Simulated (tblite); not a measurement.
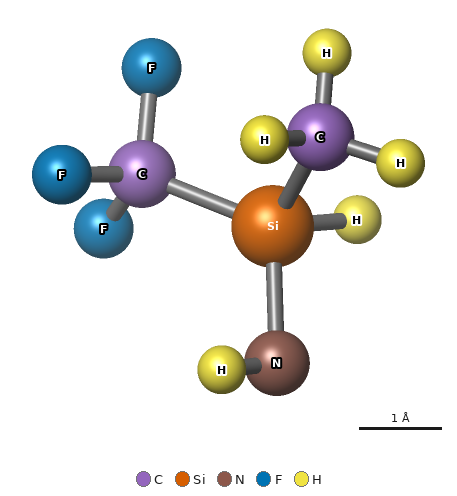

The input geometry (ball-and-stick view, seen at a tilt).

## Geometry relaxation of C2H5F3NSi (part 1 of 3)

C2H5F3NSi, multiplicity 2, computed with GFN2-xTB geometry optimisation, gas phase (tblite 0.8.0).

It belongs to a series of runs on one base structure; here: H removed from N.

### Log
```
step      E/eV     max force
  0    -696.36631    4.699
  1    -696.73148    1.581
  2    -696.78677    0.822
  3    -696.80601    0.613
  4    -696.83620    0.504
  5    -696.84860    0.351
  6    -696.85552    0.208
  7    -696.86118    0.247
  8    -696.86753    0.359
  9    -696.87314    0.345
 10    -696.87755    0.213
 11    -696.88076    0.238
 12    -696.88416    0.319
 13    -696.88890    0.323
 14    -696.89298    0.221
 15    -696.89553    0.145
 16    -696.89815    0.205
 17    -696.90201    0.328
 18    -696.90703    0.350
 19    -696.91190    0.232
 20    -696.91558    0.141
 21    -696.91772    0.135
 22    -696.91921    0.159
 23    -696.92088    0.118
 24    -696.92258    0.121
 25    -696.92428    0.095
 26    -696.92562    0.133
 27    -696.92644    0.101
 28    -696.92709    0.107
 29    -696.92773    0.062
 30    -696.92884    0.141
 31    -696.92935    0.121
 32    -696.92963    0.049
 33    -696.92971    0.024
 34    -696.92975    0.019
 35    -696.92979    0.024
 36    -696.92982    0.017
 37    -696.92983    0.012
 38    -696.92985    0.016
 39    -696.92987    0.022
 40    -696.92989    0.021
 41    -696.92992    0.015
 42    -696.92994    0.012
 43    -696.92996    0.013
 44    -696.92998    0.013
 45    -696.92999    0.012
 46    -696.93001    0.010
 47    -696.93004    0.020
 48    -696.93008    0.027
 49    -696.93012    0.024
 50    -696.93015    0.011
 51    -696.93016    0.008
```

### Trajectory as extended XYZ (Å, eV, eV/Å), 52 frames, from step=0 to step=51
```
12
Properties=species:S:1:pos:R:3:forces:R:3 step=0 energy=-696.36631
C    -1.4673   -0.2565    0.5324   -0.9100  -0.1070   1.0580
Si   -0.0727    0.2108   -0.6249   -2.0020   3.2970  -2.6840
N    -0.1126    1.9747   -0.8389    0.3650  -2.6840   1.1190
C     1.5014   -0.5529   -0.0198    1.7240  -1.1410   0.9370
F     2.5571   -0.3485   -0.8315   -0.2820  -0.0590   0.3320
F     1.8571   -0.1092    1.2175    0.0250  -0.1830  -0.4650
F     1.3719   -1.9092    0.0999    0.1890   0.5810  -0.0280
H    -1.5533   -1.3363    0.6259    0.0570   0.0210  -0.0490
H    -2.4237    0.1272    0.1577    0.4540  -0.0980   0.0660
H    -1.3160    0.1565    1.5383   -0.0400  -0.1140  -0.2930
H    -0.4299   -0.3523   -1.9532    0.4020   0.0380   0.3870
H     0.0890    2.3950    0.0707    0.0200   0.4490  -0.3810
12
Properties=species:S:1:pos:R:3:forces:R:3 step=1 energy=-696.73148
C    -1.4803   -0.2580    0.5475   -0.2900  -0.1660   0.3170
Si   -0.1013    0.2580   -0.6633   -0.7500   0.9020  -1.0600
N    -0.1074    1.9364   -0.8229    0.2900  -0.7660   0.8350
C     1.5260   -0.5692   -0.0064   -0.2960  -0.0680   0.0950
F     2.5531   -0.3493   -0.8268    0.2160  -0.0220   0.0290
F     1.8575   -0.1119    1.2109    0.2160  -0.0370   0.0770
F     1.3746   -1.9009    0.0995    0.1910  -0.0740   0.0620
H    -1.5525   -1.3360    0.6251    0.0690  -0.0610  -0.0350
H    -2.4172    0.1258    0.1586    0.0850   0.0010   0.0270
H    -1.3166    0.1549    1.5341    0.0230   0.0430   0.0870
H    -0.4241   -0.3518   -1.9477    0.2330  -0.1050  -0.0260
H     0.0893    2.4014    0.0653    0.0130   0.3530  -0.4080
12
Properties=species:S:1:pos:R:3:forces:R:3 step=2 energy=-696.78677
C    -1.4871   -0.2614    0.5550   -0.0460  -0.0660   0.0520
Si   -0.1184    0.2796   -0.6873   -0.3980  -0.6730  -0.2540
N    -0.1012    1.9182   -0.8051    0.1670   0.5790   0.2940
C     1.5221   -0.5718   -0.0035   -0.2500   0.0880  -0.0610
F     2.5570   -0.3498   -0.8259    0.0140  -0.0320   0.1110
F     1.8618   -0.1128    1.2119    0.1140  -0.0380   0.0090
F     1.3786   -1.9017    0.1007    0.1280  -0.0870   0.0580
H    -1.5510   -1.3372    0.6244    0.0660  -0.1350  -0.0190
H    -2.4150    0.1258    0.1593   -0.0640   0.0200   0.0280
H    -1.3162    0.1556    1.5355    0.0450   0.0570   0.1370
H    -0.4190   -0.3538   -1.9478    0.1280  -0.2030  -0.2930
H     0.0896    2.4089    0.0567    0.0960   0.4890  -0.0650
12
Properties=species:S:1:pos:R:3:forces:R:3 step=3 energy=-696.80601
C    -1.4894   -0.2630    0.5575    0.0080  -0.0400  -0.0010
Si   -0.1281    0.2749   -0.6964   -0.2580  -0.2490   0.0060
N    -0.0975    1.9223   -0.7973    0.0930   0.0960   0.0190
C     1.5186   -0.5715   -0.0034   -0.1570   0.0750  -0.0600
F     2.5578   -0.3504   -0.8239   -0.0470  -0.0240   0.1090
F     1.8642   -0.1136    1.2120    0.0470  -0.0340  -0.0340
F     1.3813   -1.9029    0.1018    0.0960  -0.0570   0.0520
H    -1.5498   -1.3394    0.6240    0.0440  -0.1210   0.0040
H    -2.4154    0.1260    0.1598   -0.0950   0.0040   0.0520
H    -1.3155    0.1565    1.5376    0.0380   0.0300   0.0970
H    -0.4161   -0.3571   -1.9519    0.0850  -0.2490  -0.4220
H     0.0911    2.4175    0.0542    0.1470   0.5680   0.1780
12
Properties=species:S:1:pos:R:3:forces:R:3 step=4 energy=-696.83620
C    -1.4939   -0.2671    0.5629    0.0490  -0.0040  -0.0590
Si   -0.1533    0.2680   -0.7141    0.0490   0.1850   0.3340
N    -0.0885    1.9246   -0.7824    0.0640  -0.1920  -0.0070
C     1.5092   -0.5699   -0.0042    0.0560  -0.0260  -0.0150
F     2.5579   -0.3520   -0.8176   -0.1580   0.0160   0.0480
F     1.8697   -0.1160    1.2109   -0.1130  -0.0050  -0.0970
F     1.3887   -1.9060    0.1050   -0.0020   0.0400   0.0250
H    -1.5465   -1.3463    0.6234   -0.0040  -0.0360   0.0500
H    -2.4182    0.1263    0.1623   -0.1170  -0.0540   0.1230
H    -1.3133    0.1587    1.5436    0.0150  -0.0530  -0.0390
H    -0.4084   -0.3698   -1.9706    0.0430  -0.2290  -0.4470
H     0.0977    2.4487    0.0548    0.1180   0.3580   0.0840
12
Properties=species:S:1:pos:R:3:forces:R:3 step=5 energy=-696.84860
C    -1.4959   -0.2696    0.5651    0.0280  -0.0070  -0.0720
Si   -0.1668    0.2662   -0.7193    0.1680   0.2040   0.2310
N    -0.0817    1.9247   -0.7722    0.0690  -0.2050   0.0280
C     1.5048   -0.5697   -0.0047    0.0800  -0.0590   0.0050
F     2.5553   -0.3526   -0.8134   -0.1400   0.0490  -0.0420
F     1.8708   -0.1174    1.2088   -0.1680   0.0340  -0.0570
F     1.3927   -1.9070    0.1072   -0.0590   0.0400   0.0100
H    -1.5447   -1.3506    0.6240   -0.0280   0.0210   0.0680
H    -2.4216    0.1255    0.1660   -0.1050  -0.0910   0.1580
H    -1.3118    0.1589    1.5460    0.0050  -0.0910  -0.0950
H    -0.4031   -0.3805   -1.9881    0.0660  -0.0920  -0.2100
H     0.1031    2.4713    0.0545    0.0840   0.1990  -0.0250
12
Properties=species:S:1:pos:R:3:forces:R:3 step=6 energy=-696.85552
C    -1.4968   -0.2713    0.5652    0.0050  -0.0160  -0.0680
Si   -0.1718    0.2666   -0.7196    0.1790   0.0690   0.0570
N    -0.0763    1.9232   -0.7647    0.0850  -0.0960   0.0610
C     1.5031   -0.5705   -0.0049    0.0200  -0.0430   0.0020
F     2.5517   -0.3520   -0.8120   -0.0820   0.0610  -0.1040
F     1.8686   -0.1174    1.2069   -0.1650   0.0590   0.0010
F     1.3940   -1.9071    0.1087   -0.0770   0.0020   0.0040
H    -1.5441   -1.3527    0.6255   -0.0350   0.0320   0.0660
H    -2.4254    0.1233    0.1710   -0.0920  -0.1030   0.1550
H    -1.3109    0.1575    1.5459    0.0080  -0.0930  -0.0950
H    -0.3985   -0.3878   -2.0008    0.0930   0.0330   0.0210
H     0.1076    2.4876    0.0528    0.0600   0.0950  -0.1010
12
Properties=species:S:1:pos:R:3:forces:R:3 step=7 energy=-696.86118
C    -1.4972   -0.2729    0.5637   -0.0110  -0.0250  -0.0550
Si   -0.1717    0.2672   -0.7185    0.1240  -0.0700  -0.0800
N    -0.0704    1.9211   -0.7581    0.0990   0.0210   0.0640
C     1.5021   -0.5718   -0.0052   -0.0510  -0.0100  -0.0090
F     2.5473   -0.3502   -0.8132   -0.0320   0.0530  -0.1180
F     1.8635   -0.1162    1.2056   -0.1330   0.0660   0.0370
F     1.3933   -1.9072    0.1099   -0.0670  -0.0300   0.0010
H    -1.5444   -1.3536    0.6280   -0.0310   0.0120   0.0490
H    -2.4302    0.1196    0.1779   -0.0780  -0.0970   0.1250
H    -1.3100    0.1545    1.5439    0.0220  -0.0730  -0.0640
H    -0.3932   -0.3924   -2.0095    0.1120   0.1220   0.1830
H     0.1121    2.5015    0.0494    0.0470   0.0300  -0.1340
12
Properties=species:S:1:pos:R:3:forces:R:3 step=8 energy=-696.86753
C    -1.4977   -0.2752    0.5605   -0.0250  -0.0350  -0.0280
Si   -0.1684    0.2669   -0.7176    0.0140  -0.1600  -0.1620
N    -0.0618    1.9184   -0.7501    0.1070   0.1110   0.0380
C     1.5001   -0.5735   -0.0058   -0.1100   0.0290  -0.0220
F     2.5413   -0.3471   -0.8169    0.0020   0.0250  -0.0830
F     1.8544   -0.1134    1.2047   -0.0820   0.0540   0.0430
F     1.3911   -1.9079    0.1112   -0.0350  -0.0410  -0.0020
H    -1.5455   -1.3546    0.6320   -0.0180  -0.0290   0.0180
H    -2.4377    0.1131    0.1886   -0.0580  -0.0780   0.0700
H    -1.3084    0.1494    1.5401    0.0460  -0.0350  -0.0160
H    -0.3848   -0.3952   -2.0162    0.1210   0.1820   0.2850
H     0.1185    2.5184    0.0435    0.0390  -0.0230  -0.1390
12
Properties=species:S:1:pos:R:3:forces:R:3 step=9 energy=-696.87314
C    -1.4983   -0.2779    0.5568   -0.0320  -0.0440   0.0060
Si   -0.1645    0.2656   -0.7182   -0.1010  -0.1370  -0.1320
N    -0.0518    1.9161   -0.7429    0.1020   0.1200  -0.0170
C     1.4967   -0.5747   -0.0068   -0.1200   0.0480  -0.0260
F     2.5350   -0.3438   -0.8218    0.0040  -0.0110  -0.0150
F     1.8439   -0.1097    1.2042   -0.0350   0.0280   0.0150
F     1.3881   -1.9089    0.1124    0.0010  -0.0200  -0.0070
H    -1.5469   -1.3561    0.6361   -0.0020  -0.0660  -0.0160
H    -2.4460    0.1054    0.2001   -0.0340  -0.0540   0.0120
H    -1.3060    0.1439    1.5360    0.0680   0.0010   0.0200
H    -0.3747   -0.3947   -2.0180    0.1100   0.1840   0.2700
H     0.1256    2.5342    0.0359    0.0380  -0.0500  -0.1110
12
Properties=species:S:1:pos:R:3:forces:R:3 step=10 energy=-696.87755
C    -1.4994   -0.2808    0.5539   -0.0310  -0.0490   0.0400
Si   -0.1631    0.2641   -0.7198   -0.1700  -0.0320  -0.0010
N    -0.0420    1.9146   -0.7383    0.0880   0.0660  -0.0850
C     1.4925   -0.5750   -0.0079   -0.0860   0.0430  -0.0180
F     2.5296   -0.3413   -0.8258   -0.0140  -0.0350   0.0480
F     1.8345   -0.1063    1.2036   -0.0060   0.0050  -0.0220
F     1.3857   -1.9098    0.1132    0.0220   0.0150  -0.0110
H    -1.5482   -1.3584    0.6392    0.0120  -0.0820  -0.0400
H    -2.4534    0.0980    0.2097   -0.0130  -0.0360  -0.0270
H    -1.3027    0.1393    1.5329    0.0760   0.0190   0.0310
H    -0.3646   -0.3910   -2.0149    0.0800   0.1320   0.1470
H     0.1322    2.5460    0.0284    0.0430  -0.0480  -0.0620
12
Properties=species:S:1:pos:R:3:forces:R:3 step=11 energy=-696.88076
C    -1.5007   -0.2838    0.5527   -0.0260  -0.0500   0.0610
Si   -0.1653    0.2635   -0.7206   -0.1740   0.0810   0.1410
N    -0.0335    1.9140   -0.7371    0.0740   0.0040  -0.1360
C     1.4881   -0.5745   -0.0090   -0.0360   0.0240  -0.0040
F     2.5255   -0.3403   -0.8277   -0.0350  -0.0380   0.0770
F     1.8277   -0.1038    1.2027    0.0020  -0.0050  -0.0410
F     1.3843   -1.9099    0.1135    0.0180   0.0410  -0.0130
H    -1.5489   -1.3616    0.6406    0.0180  -0.0770  -0.0460
H    -2.4587    0.0922    0.2158    0.0020  -0.0270  -0.0370
H    -1.2990    0.1364    1.5311    0.0660   0.0160   0.0250
H    -0.3561   -0.3857   -2.0100    0.0440   0.0630  -0.0070
H     0.1376    2.5530    0.0220    0.0470  -0.0320  -0.0190
12
Properties=species:S:1:pos:R:3:forces:R:3 step=12 energy=-696.88416
C    -1.5027   -0.2879    0.5529   -0.0220  -0.0470   0.0730
Si   -0.1712    0.2641   -0.7191   -0.1350   0.1690   0.2350
N    -0.0234    1.9139   -0.7384    0.0660  -0.0430  -0.1630
C     1.4828   -0.5735   -0.0101    0.0170   0.0020   0.0170
F     2.5210   -0.3400   -0.8281   -0.0490  -0.0230   0.0760
F     1.8211   -0.1014    1.2012    0.0040  -0.0040  -0.0370
F     1.3833   -1.9094    0.1135   -0.0050   0.0540  -0.0140
H    -1.5491   -1.3663    0.6409    0.0190  -0.0600  -0.0400
H    -2.4638    0.0858    0.2211    0.0140  -0.0260  -0.0280
H    -1.2939    0.1339    1.5300    0.0390  -0.0020   0.0180
H    -0.3467   -0.3792   -2.0051    0.0070   0.0000  -0.1450
H     0.1439    2.5593    0.0150    0.0460  -0.0200   0.0100
12
Properties=species:S:1:pos:R:3:forces:R:3 step=13 energy=-696.88890
C    -1.5063   -0.2950    0.5548   -0.0170  -0.0380   0.0780
Si   -0.1827    0.2669   -0.7131   -0.0550   0.2200   0.2300
N    -0.0070    1.9145   -0.7427    0.0630  -0.0770  -0.1630
C     1.4749   -0.5719   -0.0113    0.0720  -0.0200   0.0450
F     2.5135   -0.3398   -0.8274   -0.0520   0.0110   0.0450
F     1.8118   -0.0978    1.1987    0.0060   0.0040  -0.0060
F     1.3817   -1.9078    0.1132   -0.0500   0.0510  -0.0090
H    -1.5491   -1.3745    0.6407    0.0160  -0.0320  -0.0190
H    -2.4711    0.0759    0.2285    0.0270  -0.0270  -0.0020
H    -1.2859    0.1300    1.5289   -0.0140  -0.0360   0.0210
H    -0.3326   -0.3694   -2.0005   -0.0340  -0.0430  -0.2430
H     0.1540    2.5681    0.0042    0.0380  -0.0150   0.0240
12
Properties=species:S:1:pos:R:3:forces:R:3 step=14 energy=-696.89298
C    -1.5101   -0.3027    0.5581   -0.0010  -0.0240   0.0600
Si   -0.1950    0.2718   -0.7044    0.0240   0.1710   0.0820
N     0.0105    1.9154   -0.7496    0.0700  -0.0650  -0.1270
C     1.4679   -0.5703   -0.0118    0.0860  -0.0170   0.0610
F     2.5057   -0.3394   -0.8262   -0.0360   0.0460   0.0020
F     1.8029   -0.0941    1.1966    0.0160   0.0120   0.0410
F     1.3790   -1.9056    0.1129   -0.0910   0.0320   0.0000
H    -1.5488   -1.3831    0.6401    0.0110  -0.0110   0.0060
H    -2.4776    0.0656    0.2356    0.0270  -0.0280   0.0280
H    -1.2783    0.1256    1.5284   -0.0690  -0.0680   0.0440
H    -0.3193   -0.3599   -1.9992   -0.0590  -0.0270  -0.2110
H     0.1644    2.5757   -0.0065    0.0230  -0.0220   0.0140
12
Properties=species:S:1:pos:R:3:forces:R:3 step=15 energy=-696.89553
C    -1.5124   -0.3076    0.5612    0.0240  -0.0110   0.0240
Si   -0.2019    0.2766   -0.6984    0.0510   0.0540  -0.0680
N     0.0221    1.9162   -0.7563    0.0830  -0.0070  -0.0840
C     1.4650   -0.5694   -0.0110    0.0520   0.0070   0.0570
F     2.5007   -0.3384   -0.8254   -0.0140   0.0590  -0.0210
F     1.7983   -0.0916    1.1963    0.0280   0.0100   0.0680
F     1.3757   -1.9037    0.1126   -0.1020   0.0150   0.0100
H    -1.5484   -1.3885    0.6397    0.0090  -0.0050   0.0220
H    -2.4807    0.0593    0.2399    0.0170  -0.0250   0.0440
H    -1.2751    0.1220    1.5293   -0.0960  -0.0810   0.0720
H    -0.3127   -0.3538   -2.0009   -0.0660   0.0110  -0.1190
H     0.1706    2.5784   -0.0130    0.0130  -0.0280  -0.0050
12
Properties=species:S:1:pos:R:3:forces:R:3 step=16 energy=-696.89815
C    -1.5136   -0.3120    0.5644    0.0520   0.0050  -0.0200
Si   -0.2066    0.2816   -0.6943    0.0500  -0.0700  -0.1860
N     0.0334    1.9171   -0.7644    0.0960   0.0530  -0.0380
C     1.4638   -0.5684   -0.0091   -0.0040   0.0410   0.0400
F     2.4964   -0.3364   -0.8251    0.0060   0.0560  -0.0240
F     1.7953   -0.0895    1.1976    0.0410  -0.0020   0.0760
F     1.3706   -1.9017    0.1124   -0.0940   0.0100   0.0190
H    -1.5478   -1.3931    0.6396    0.0120  -0.0030   0.0300
H    -2.4827    0.0535    0.2440    0.0070  -0.0220   0.0520
H    -1.2745    0.1173    1.5318   -0.1060  -0.0850   0.0930
H    -0.3090   -0.3481   -2.0044   -0.0650   0.0510  -0.0140
H     0.1759    2.5789   -0.0185    0.0050  -0.0340  -0.0280
12
Properties=species:S:1:pos:R:3:forces:R:3 step=17 energy=-696.90201
C    -1.5141   -0.3181    0.5686    0.0790   0.0260  -0.0680
Si   -0.2123    0.2882   -0.6916    0.0320  -0.1760  -0.2750
N     0.0520    1.9189   -0.7775    0.1040   0.0800   0.0220
C     1.4621   -0.5659   -0.0054   -0.0800   0.0840   0.0070
F     2.4900   -0.3322   -0.8249    0.0240   0.0370  -0.0050
F     1.7919   -0.0865    1.2009    0.0540  -0.0240   0.0630
F     1.3612   -1.8983    0.1127   -0.0660   0.0220   0.0280
H    -1.5466   -1.3999    0.6402    0.0210   0.0060   0.0300
H    -2.4853    0.0446    0.2512    0.0010  -0.0180   0.0540
H    -1.2761    0.1084    1.5375   -0.1030  -0.0850   0.0980
H    -0.3053   -0.3390   -2.0107   -0.0630   0.0880   0.1030
H     0.1838    2.5791   -0.0267   -0.0040  -0.0390  -0.0580
```

Timing: the GFN2-xTB geometry optimisation behind this (12 atoms in its input) took 0.32 s of wall time on one thread of Arm Neoverse V1, with a peak memory of 0.16 GiB. The host was shared with other jobs.
